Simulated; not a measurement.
# A breaking trace: apex to apex contact, between Cu (111) faces with pyramids, part 4 of 7

Wanted: the geometry, energy and conductance at each step of a pull.

DFT PBE, plane waves, PAW; relaxation of a junction, electrodes held but for their tips (the session's first sound run).

So far, conductance of the junction (G₀): step 3 (transmission between the leads, displacement 0 Å) 0.973; step 5 (displacement 0.3 Å) 0.919.

### 7. Transmission, displacement 0.6 Å

This step: DFT PBE, plane waves, PAW; transmission of a junction between electrodes.

The transmission is computed for this geometry in the same way.

File input.yaml:

```yaml
crystal:
  lattice:
    - [7.7003928471, 0.0, 0.0]
    - [3.8501964236, 6.6687358247, 0.0]
    - [0.0, 0.0, 21.4787417418]
  atoms:
    - { symbol: Cu, position: [0.722222222, 0.722222222, 1.0e-10] }
    - { symbol: Cu, position: [0.722222222, 0.055555556, 1.0e-10] }
    - { symbol: Cu, position: [0.722222222, 0.388888889, 1.0e-10] }
    - { symbol: Cu, position: [0.055555556, 0.722222222, 1.0e-10] }
    - { symbol: Cu, position: [0.0555555557, 0.0555555557, 1.0e-10] }
    - { symbol: Cu, position: [0.0555555557, 0.3888888887, 1.0e-10] }
    - { symbol: Cu, position: [0.388888889, 0.722222222, 1.0e-10] }
    - { symbol: Cu, position: [0.3888888887, 0.0555555557, 1.0e-10] }
    - { symbol: Cu, position: [0.388888889, 0.388888889, 1.0e-10] }
    - { symbol: Cu, position: [0.8333333333, 0.8333333333, 0.0975746861] }
    - { symbol: Cu, position: [0.833333333, 0.166666667, 0.0975746861] }
    - { symbol: Cu, position: [0.833333333, 0.5, 0.0975746861] }
    - { symbol: Cu, position: [0.166666667, 0.833333333, 0.0975746861] }
    - { symbol: Cu, position: [0.1666666667, 0.1666666667, 0.0975746861] }
    - { symbol: Cu, position: [0.166666667, 0.5, 0.0975746861] }
    - { symbol: Cu, position: [0.5, 0.833333333, 0.0975746861] }
    - { symbol: Cu, position: [0.5, 0.166666667, 0.0975746861] }
    - { symbol: Cu, position: [0.5, 0.5, 0.0975746861] }
    - { symbol: Cu, position: [0.9444444443, 0.9444444443, 0.1951493716] }
    - { symbol: Cu, position: [0.944444444, 0.277777778, 0.1951493716] }
    - { symbol: Cu, position: [0.9444444443, 0.6111111113, 0.1951493716] }
    - { symbol: Cu, position: [0.277777778, 0.944444444, 0.1951493716] }
    - { symbol: Cu, position: [0.277777778, 0.277777778, 0.1951493716] }
    - { symbol: Cu, position: [0.277777778, 0.611111111, 0.1951493716] }
    - { symbol: Cu, position: [0.6111111113, 0.9444444443, 0.1951493716] }
    - { symbol: Cu, position: [0.611111111, 0.277777778, 0.1951493716] }
    - { symbol: Cu, position: [0.611111111, 0.611111111, 0.1951493716] }
    - { symbol: Cu, position: [0.3934297696, 0.3934297696, 0.2889101014] }
    - { symbol: Cu, position: [0.7131404608, 0.3934297696, 0.2889101014] }
    - { symbol: Cu, position: [0.3934297696, 0.7131404608, 0.2889101014] }
    - { symbol: Cu, position: [0.5, 0.5, 0.386169153] }
    - { symbol: Cu, position: [0.5, 0.5, 0.5162561613] }
    - { symbol: Cu, position: [0.6065702304, 0.6065702304, 0.6135152129] }
    - { symbol: Cu, position: [0.2868595392, 0.6065702304, 0.6135152129] }
    - { symbol: Cu, position: [0.6065702304, 0.2868595392, 0.6135152129] }
    - { symbol: Cu, position: [0.388888889, 0.388888889, 0.7072759426] }
    - { symbol: Cu, position: [0.388888889, 0.722222222, 0.7072759426] }
    - { symbol: Cu, position: [0.3888888887, 0.0555555557, 0.7072759426] }
    - { symbol: Cu, position: [0.722222222, 0.388888889, 0.7072759426] }
    - { symbol: Cu, position: [0.722222222, 0.722222222, 0.7072759426] }
    - { symbol: Cu, position: [0.722222222, 0.055555556, 0.7072759426] }
    - { symbol: Cu, position: [0.0555555557, 0.3888888887, 0.7072759426] }
    - { symbol: Cu, position: [0.055555556, 0.722222222, 0.7072759426] }
    - { symbol: Cu, position: [0.0555555557, 0.0555555557, 0.7072759426] }
    - { symbol: Cu, position: [0.5, 0.5, 0.8048506281] }
    - { symbol: Cu, position: [0.5, 0.833333333, 0.8048506281] }
    - { symbol: Cu, position: [0.5, 0.166666667, 0.8048506281] }
    - { symbol: Cu, position: [0.833333333, 0.5, 0.8048506281] }
    - { symbol: Cu, position: [0.8333333333, 0.8333333333, 0.8048506281] }
    - { symbol: Cu, position: [0.833333333, 0.166666667, 0.8048506281] }
    - { symbol: Cu, position: [0.166666667, 0.5, 0.8048506281] }
    - { symbol: Cu, position: [0.166666667, 0.833333333, 0.8048506281] }
    - { symbol: Cu, position: [0.1666666667, 0.1666666667, 0.8048506281] }
    - { symbol: Cu, position: [0.611111111, 0.611111111, 0.9024253141] }
    - { symbol: Cu, position: [0.6111111113, 0.9444444443, 0.9024253141] }
    - { symbol: Cu, position: [0.611111111, 0.277777778, 0.9024253141] }
    - { symbol: Cu, position: [0.9444444443, 0.6111111113, 0.9024253141] }
    - { symbol: Cu, position: [0.9444444443, 0.9444444443, 0.9024253141] }
    - { symbol: Cu, position: [0.944444444, 0.277777778, 0.9024253141] }
    - { symbol: Cu, position: [0.277777778, 0.611111111, 0.9024253141] }
    - { symbol: Cu, position: [0.277777778, 0.944444444, 0.9024253141] }
    - { symbol: Cu, position: [0.277777778, 0.277777778, 0.9024253141] }
kpoints:
  mp_grid: { grid: [4, 4, 1] }
scf:
  occupations: { method: fermi_dirac, width: 0.1 }
hamiltonian:
  xc: pbe
output:
  transmission:
    leads: [[53, 0]]
    e_range: [-0.42, 0.42]
    de: 0.035
    kmesh: [4, 4]
  write_potential: true
  write_density: true
  volumetric_format: npy
```

Command:

```bash
dft run input.yaml --threads 16 --pin off --max-ram 61440MiB --backend cuda --events-out ev --progress --plain --runs-dir out --max-vram 78GiB
```

Numbers of over 12 decimals in the logs are rounded to 6 here.

The program printed:

```text
[...]
Crystal: 62 atoms, lattice volume = 1102.974 Å³
Basis set: ecut = 420 eV, 21509 PW (Γ)
Bands: 707, of which v1, the nominal top of the filled ones, is band 589 counted from 1 (588 counted from 0)
Symmetry: 12 space group operations
[...]
k-points: 4 of 16
[...]
basis      : 451 plane waves across, 27 finite elements along
  points     : 4, standing for a mesh of 4 x 4
  on the GPU : 3 of these points; the CPU solved the others: they were too small for the GPU, or it had no memory for them, could not solve them or had refused or failed an earlier call
[...]
filled         : 21.9 meV over the level at which it is neutral
    channels       : 6.937500e0 a spin
[...]
junction   : crystal 0 to crystal 0, -0.35 to 19.03 Å
    transmission   : 8.379354e-1 a spin
[...]
resistance     : 7.0027e-3 Ω µm² beyond half of each lead's own
[key lines of the parts left out:]
SCF converged after 11 iterations
```

Run time: 2.3 min. Hardware: 1 × NVIDIA GB200 with 16 threads of Arm Neoverse V2, shared host; peak memory 8.7 GiB.

Table of transmission, one spin by energy, zero at the Fermi level:

```csv
energy (eV),"transmission, one spin"
-0.420,0.910
-0.385,0.912
-0.315,0.918
-0.280,0.920
-0.210,0.906
-0.175,0.882
-0.140,0.798
-0.070,0.949
-0.035,0.878
0.000,0.838
0.035,0.798
0.070,0.787
0.140,0.776
0.175,0.776
0.210,0.777
0.280,0.789
0.315,0.788
0.385,0.800
0.420,0.807
```

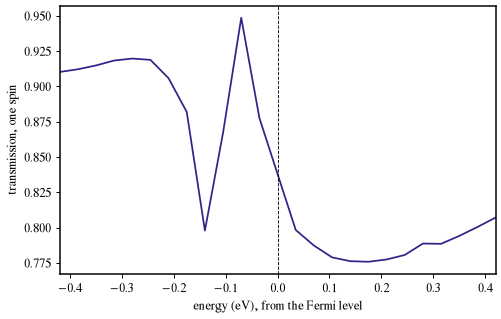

Transmission, one spin, plotted against energy.

The conductance is 0.838 G₀. The conductance is 0.91 times that of the last run that gave one. The lead's Hamiltonian steps by 28.2 meV, which the program calls too much for a lead. The largest term of the program's error estimate is 104 %, from the steps of its leads' Hamiltonians or their offsets.

### 8. Relaxing the junction, displacement 0.9 Å

This step: DFT PBE, plane waves, PAW; relaxation of a junction, electrodes held but for their tips.

The electrodes are moved to a displacement of 0.9 Å, starting from the last relaxed geometry, with the added length put in thirds behind each tip atom and into one gap between the tips; the free atoms then relax.

The cell differs from the one that the last finished run ended in (c 21.479 → 21.779 Å).

File input.yaml:

```yaml
crystal:
  lattice:
    - [7.7003928471, 0.0, 0.0]
    - [3.8501964236, 6.6687358247, 0.0]
    - [0.0, 0.0, 21.7787417418]
  atoms:
    - { symbol: Cu, position: [0.722222222, 0.722222222, 0.0] }
    - { symbol: Cu, position: [0.722222222, 0.055555556, 0.0] }
    - { symbol: Cu, position: [0.722222222, 0.388888889, 0.0] }
    - { symbol: Cu, position: [0.055555556, 0.722222222, 0.0] }
    - { symbol: Cu, position: [0.055555556, 0.055555556, 0.0] }
    - { symbol: Cu, position: [0.055555556, 0.388888889, 0.0] }
    - { symbol: Cu, position: [0.388888889, 0.722222222, 0.0] }
    - { symbol: Cu, position: [0.388888889, 0.055555556, 0.0] }
    - { symbol: Cu, position: [0.388888889, 0.388888889, 0.0] }
    - { symbol: Cu, position: [0.833333333, 0.833333333, 0.096230605] }
    - { symbol: Cu, position: [0.833333333, 0.166666667, 0.096230605] }
    - { symbol: Cu, position: [0.833333333, 0.5, 0.096230605] }
    - { symbol: Cu, position: [0.166666667, 0.833333333, 0.096230605] }
    - { symbol: Cu, position: [0.166666667, 0.166666667, 0.096230605] }
    - { symbol: Cu, position: [0.166666667, 0.5, 0.096230605] }
    - { symbol: Cu, position: [0.5, 0.833333333, 0.096230605] }
    - { symbol: Cu, position: [0.5, 0.166666667, 0.096230605] }
    - { symbol: Cu, position: [0.5, 0.5, 0.096230605] }
    - { symbol: Cu, position: [0.944444444, 0.944444444, 0.192461208] }
    - { symbol: Cu, position: [0.944444444, 0.277777778, 0.192461208] }
    - { symbol: Cu, position: [0.944444444, 0.611111111, 0.192461208] }
    - { symbol: Cu, position: [0.277777778, 0.944444444, 0.192461208] }
    - { symbol: Cu, position: [0.277777778, 0.277777778, 0.192461208] }
    - { symbol: Cu, position: [0.277777778, 0.611111111, 0.192461208] }
    - { symbol: Cu, position: [0.611111111, 0.944444444, 0.192461208] }
    - { symbol: Cu, position: [0.611111111, 0.277777778, 0.192461208] }
    - { symbol: Cu, position: [0.611111111, 0.611111111, 0.192461208] }
    - { symbol: Cu, position: [0.39342977, 0.39342977, 0.284930394] }
    - { symbol: Cu, position: [0.713140461, 0.39342977, 0.284930394] }
    - { symbol: Cu, position: [0.39342977, 0.713140461, 0.284930394] }
    - { symbol: Cu, position: [0.5, 0.5, 0.385441345] }
    - { symbol: Cu, position: [0.5, 0.5, 0.518328051] }
    - { symbol: Cu, position: [0.60657023, 0.60657023, 0.618839002] }
    - { symbol: Cu, position: [0.286859539, 0.60657023, 0.618839002] }
    - { symbol: Cu, position: [0.60657023, 0.286859539, 0.618839002] }
    - { symbol: Cu, position: [0.388888889, 0.388888889, 0.711308187] }
    - { symbol: Cu, position: [0.388888889, 0.722222222, 0.711308187] }
    - { symbol: Cu, position: [0.388888889, 0.055555556, 0.711308187] }
    - { symbol: Cu, position: [0.722222222, 0.388888889, 0.711308187] }
    - { symbol: Cu, position: [0.722222222, 0.722222222, 0.711308187] }
    - { symbol: Cu, position: [0.722222222, 0.055555556, 0.711308187] }
    - { symbol: Cu, position: [0.055555556, 0.388888889, 0.711308187] }
    - { symbol: Cu, position: [0.055555556, 0.722222222, 0.711308187] }
    - { symbol: Cu, position: [0.055555556, 0.055555556, 0.711308187] }
    - { symbol: Cu, position: [0.5, 0.5, 0.807538791] }
    - { symbol: Cu, position: [0.5, 0.833333333, 0.807538791] }
    - { symbol: Cu, position: [0.5, 0.166666667, 0.807538791] }
    - { symbol: Cu, position: [0.833333333, 0.5, 0.807538791] }
    - { symbol: Cu, position: [0.833333333, 0.833333333, 0.807538791] }
    - { symbol: Cu, position: [0.833333333, 0.166666667, 0.807538791] }
    - { symbol: Cu, position: [0.166666667, 0.5, 0.807538791] }
    - { symbol: Cu, position: [0.166666667, 0.833333333, 0.807538791] }
    - { symbol: Cu, position: [0.166666667, 0.166666667, 0.807538791] }
    - { symbol: Cu, position: [0.611111111, 0.611111111, 0.903769396] }
    - { symbol: Cu, position: [0.611111111, 0.944444444, 0.903769396] }
    - { symbol: Cu, position: [0.611111111, 0.277777778, 0.903769396] }
    - { symbol: Cu, position: [0.944444444, 0.611111111, 0.903769396] }
    - { symbol: Cu, position: [0.944444444, 0.944444444, 0.903769396] }
    - { symbol: Cu, position: [0.944444444, 0.277777778, 0.903769396] }
    - { symbol: Cu, position: [0.277777778, 0.611111111, 0.903769396] }
    - { symbol: Cu, position: [0.277777778, 0.944444444, 0.903769396] }
    - { symbol: Cu, position: [0.277777778, 0.277777778, 0.903769396] }
kpoints:
  mp_grid: { grid: [2, 2, 1] }
scf:
  occupations: { method: fermi_dirac, width: 0.1 }
hamiltonian:
  xc: pbe
relax:
  constraints:
    - { sites: [0, 1, 2, 3, 4, 5, 6, 7, 8, 9, 10, 11, 12, 13, 14, 15, 16, 17, 18, 19, 20, 21, 22, 23, 24, 25, 26, 35, 36, 37, 38, 39, 40, 41, 42, 43, 44, 45, 46, 47, 48, 49, 50, 51, 52, 53, 54, 55, 56, 57, 58, 59, 60, 61] }
  f_tol: 0.05
  max_steps: 45
```

The program printed:

```text
[...]
Crystal: 62 atoms, lattice volume = 1118.379 Å³
Basis set: ecut = 420 eV, 21811 PW (Γ), exchange–correlation on 108×108×300 points (8 copies of the dense FFT grid, shifted against one another)
Bands: 707, of which v1, the nominal top of the filled ones, is band 589 counted from 1 (588 counted from 0)
Symmetry: 12 space group operations
[...]
k-points: 2 of 4
[...]
- { symbol: Cu, position: [0.388889, 0.055556, -1.451612716678453e-10] }
    - { symbol: Cu, position: [0.388889, 0.388889, -1.451612716678453e-10] }
    - { symbol: Cu, position: [0.833333, 0.833333, 0.096231] }
    - { symbol: Cu, position: [0.833333, 0.166667, 0.096231] }
    - { symbol: Cu, position: [0.833333333, 0.500000, 0.096231] }
[...]
- { symbol: Cu, position: [0.944444444, 0.277778, 0.903769] }
    - { symbol: Cu, position: [0.277778, 0.611111, 0.903769] }
    - { symbol: Cu, position: [0.277778, 0.944444, 0.903769] }
    - { symbol: Cu, position: [0.277778, 0.277778, 0.903769] }
[key lines of the parts left out:]
SCF converged after 6 iterations
```

It took 5.4 s on 1 × NVIDIA GB200 with 16 threads; peak memory 1.5 GiB; 12 s of CPU time.

Relaxation path:

```csv
step,energy less that of the first step (eV),largest force component (eV/Å)
1,0.0000,0.3375
2,-0.0225,0.2756
3,-0.0484,0.2112
4,-0.0594,0.0190
5,-0.0594,0.0189
```

Forces are held to the 12 operations that the run works with; a distortion that breaks them can't arise in this run.

The atoms that moved most (Å):

```csv
atom,dx,dy,dz,length
Cu31,0.000,0.000,-0.173,0.173
Cu32,0.000,0.000,0.173,0.173
Cu28,-0.009,-0.005,-0.014,0.017
Cu29,0.009,-0.005,-0.014,0.017
Cu30,0.000,0.011,-0.014,0.017
Cu33,0.009,0.005,0.014,0.017
Cu35,0.000,-0.011,0.014,0.017
Cu34,-0.009,0.005,0.014,0.017
```

The largest force component on a free atom ends at 0.019 eV/Å, under the limit of 0.05. The apex atoms end 3.24 Å apart.

### 9. Transmission, displacement 0.9 Å

This step: DFT PBE, plane waves, PAW; transmission of a junction between electrodes.

The transmission is computed for this geometry in the same way.

File input.yaml:

```yaml
crystal:
  lattice:
    - [7.7003928471, 0.0, 0.0]
    - [3.8501964236, 6.6687358247, 0.0]
    - [0.0, 0.0, 21.7787417418]
  atoms:
    - { symbol: Cu, position: [0.722222222, 0.722222222, -1.0e-10] }
    - { symbol: Cu, position: [0.722222222, 0.055555556, -1.0e-10] }
    - { symbol: Cu, position: [0.722222222, 0.388888889, -1.0e-10] }
    - { symbol: Cu, position: [0.055555556, 0.722222222, -1.0e-10] }
    - { symbol: Cu, position: [0.0555555557, 0.0555555557, -1.0e-10] }
    - { symbol: Cu, position: [0.0555555557, 0.3888888887, -1.0e-10] }
    - { symbol: Cu, position: [0.388888889, 0.722222222, -1.0e-10] }
    - { symbol: Cu, position: [0.3888888887, 0.0555555557, -1.0e-10] }
    - { symbol: Cu, position: [0.388888889, 0.388888889, -1.0e-10] }
    - { symbol: Cu, position: [0.8333333333, 0.8333333333, 0.0962306049] }
    - { symbol: Cu, position: [0.833333333, 0.166666667, 0.0962306049] }
    - { symbol: Cu, position: [0.833333333, 0.5, 0.0962306049] }
    - { symbol: Cu, position: [0.166666667, 0.833333333, 0.0962306049] }
    - { symbol: Cu, position: [0.1666666667, 0.1666666667, 0.0962306049] }
    - { symbol: Cu, position: [0.166666667, 0.5, 0.0962306049] }
    - { symbol: Cu, position: [0.5, 0.833333333, 0.0962306049] }
    - { symbol: Cu, position: [0.5, 0.166666667, 0.0962306049] }
    - { symbol: Cu, position: [0.5, 0.5, 0.0962306049] }
    - { symbol: Cu, position: [0.9444444443, 0.9444444443, 0.1924612084] }
    - { symbol: Cu, position: [0.944444444, 0.277777778, 0.1924612084] }
    - { symbol: Cu, position: [0.9444444443, 0.6111111113, 0.1924612084] }
    - { symbol: Cu, position: [0.277777778, 0.944444444, 0.1924612084] }
    - { symbol: Cu, position: [0.277777778, 0.277777778, 0.1924612084] }
    - { symbol: Cu, position: [0.277777778, 0.611111111, 0.1924612084] }
    - { symbol: Cu, position: [0.6111111113, 0.9444444443, 0.1924612084] }
    - { symbol: Cu, position: [0.611111111, 0.277777778, 0.1924612084] }
    - { symbol: Cu, position: [0.611111111, 0.611111111, 0.1924612084] }
    - { symbol: Cu, position: [0.3926316119, 0.3926316119, 0.2842959654] }
    - { symbol: Cu, position: [0.7147367762, 0.3926316119, 0.2842959654] }
    - { symbol: Cu, position: [0.3926316119, 0.7147367762, 0.2842959654] }
    - { symbol: Cu, position: [0.5, 0.5, 0.3774988074] }
    - { symbol: Cu, position: [0.5, 0.5, 0.5262705883] }
    - { symbol: Cu, position: [0.6073683881, 0.6073683881, 0.6194734303] }
    - { symbol: Cu, position: [0.2852632238, 0.6073683881, 0.6194734303] }
    - { symbol: Cu, position: [0.6073683881, 0.2852632238, 0.6194734303] }
    - { symbol: Cu, position: [0.388888889, 0.388888889, 0.7113081874] }
    - { symbol: Cu, position: [0.388888889, 0.722222222, 0.7113081874] }
    - { symbol: Cu, position: [0.3888888887, 0.0555555557, 0.7113081874] }
    - { symbol: Cu, position: [0.722222222, 0.388888889, 0.7113081874] }
    - { symbol: Cu, position: [0.722222222, 0.722222222, 0.7113081874] }
    - { symbol: Cu, position: [0.722222222, 0.055555556, 0.7113081874] }
    - { symbol: Cu, position: [0.0555555557, 0.3888888887, 0.7113081874] }
    - { symbol: Cu, position: [0.055555556, 0.722222222, 0.7113081874] }
    - { symbol: Cu, position: [0.0555555557, 0.0555555557, 0.7113081874] }
    - { symbol: Cu, position: [0.5, 0.5, 0.8075387909] }
    - { symbol: Cu, position: [0.5, 0.833333333, 0.8075387909] }
    - { symbol: Cu, position: [0.5, 0.166666667, 0.8075387909] }
    - { symbol: Cu, position: [0.833333333, 0.5, 0.8075387909] }
    - { symbol: Cu, position: [0.8333333333, 0.8333333333, 0.8075387909] }
    - { symbol: Cu, position: [0.833333333, 0.166666667, 0.8075387909] }
    - { symbol: Cu, position: [0.166666667, 0.5, 0.8075387909] }
    - { symbol: Cu, position: [0.166666667, 0.833333333, 0.8075387909] }
    - { symbol: Cu, position: [0.1666666667, 0.1666666667, 0.8075387909] }
    - { symbol: Cu, position: [0.611111111, 0.611111111, 0.9037693959] }
    - { symbol: Cu, position: [0.6111111113, 0.9444444443, 0.9037693959] }
    - { symbol: Cu, position: [0.611111111, 0.277777778, 0.9037693959] }
    - { symbol: Cu, position: [0.9444444443, 0.6111111113, 0.9037693959] }
    - { symbol: Cu, position: [0.9444444443, 0.9444444443, 0.9037693959] }
    - { symbol: Cu, position: [0.944444444, 0.277777778, 0.9037693959] }
    - { symbol: Cu, position: [0.277777778, 0.611111111, 0.9037693959] }
    - { symbol: Cu, position: [0.277777778, 0.944444444, 0.9037693959] }
    - { symbol: Cu, position: [0.277777778, 0.277777778, 0.9037693959] }
kpoints:
  mp_grid: { grid: [4, 4, 1] }
scf:
  occupations: { method: fermi_dirac, width: 0.1 }
hamiltonian:
  xc: pbe
output:
  transmission:
    leads: [[53, 0]]
    e_range: [-0.42, 0.42]
    de: 0.035
    kmesh: [4, 4]
  write_potential: true
  write_density: true
  volumetric_format: npy
```

The program printed:

```text
[...]
Crystal: 62 atoms, lattice volume = 1118.379 Å³
Basis set: ecut = 420 eV, 21811 PW (Γ)
Bands: 707, of which v1, the nominal top of the filled ones, is band 589 counted from 1 (588 counted from 0)
Symmetry: 12 space group operations
[...]
k-points: 4 of 16
[...]
transmission: 112 of 112 steps passed
[...]
SCF converged after 11 iterations
[...]
--- Transmission ---
  basis      : 451 plane waves across, 28 finite elements along
  points     : 4, standing for a mesh of 4 x 4
  on the GPU : 4 of these points
[...]
filled         : 22.8 meV over the level at which it is neutral
    channels       : 7.312500e0 a spin
[...]
junction   : crystal 0 to crystal 0, -0.35 to 19.33 Å
    transmission   : 6.302662e-1 a spin
[...]
resistance     : 9.0285e-3 Ω µm² beyond half of each lead's own
```

Wall time 48 s (1 × NVIDIA GB200 with 16 threads); peak memory 4.8 GiB.

The conductance is 0.667 G₀. The conductance is 0.80 times that of the last run that gave one. The lead's Hamiltonian steps by 30.3 meV, which the program calls too much for a lead. The largest term of the program's error estimate is 19 %, from band edges of the leads and from resonances.

(Part 4 of 7 ends here.)

[Logs are printed without paths, hosts, clocks, repeated set-up lines and the standing remarks that a program may print on its own settings, such as how far it seeks lower states.]

[Hosts, paths, dates, database ids (printed as entryN), source tags and the programs' standing remarks are cut or masked in the printed files.]
